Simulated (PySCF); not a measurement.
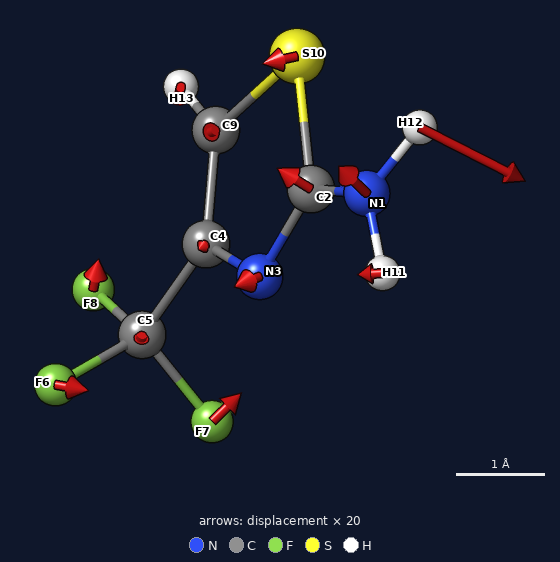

This is a relaxation of C$_{4}$H$_{3}$F$_{3}$N$_{2}$S. The starting structure is drawn; red arrows show the displacements, 20 times their true length. The two geometries are superimposed by the best rigid fit.

Style: ball-and-stick. Shown from a free direction.

The start comes from GFN2-xTB.

Theory: PBE0-D3(BJ)/def2-SVP geometry optimisation, gas phase in PySCF 2.14.0, density-fitted response routines. 

Question: Atoms of which element are displaced furthest, and by how much?

Answer: Hydrogen: up to 0.071 Å, against 0.033 Å for nitrogen.

Question: Describe the change and its energy.

Answer: The largest move after the best rigid fit is that of H12, 0.071 Å. Largest moves by element: H 0.071 Å, N 0.033 Å, C 0.025 Å, F 0.024 Å, S 0.022 Å. Near-neighbour distances that change, for instance: C9–H13 1.070 → 1.087 Å, C2–S10 1.771 → 1.757 Å, N1–C2 1.345 → 1.358 Å, C2–N3 1.288 → 1.299 Å. The energy falls by 0.036 eV in 17 geometry steps. The largest force component goes from 0.94 to 0.0089 eV/Å. The forces were under the threshold at step 8 (counted from 0), but the run went on from there.

Time and hardware: the PBE0-D3(BJ)/def2-SVP geometry optimisation behind this (13 atoms in its input) took 4.3 min of wall time on one thread (processor not recorded).
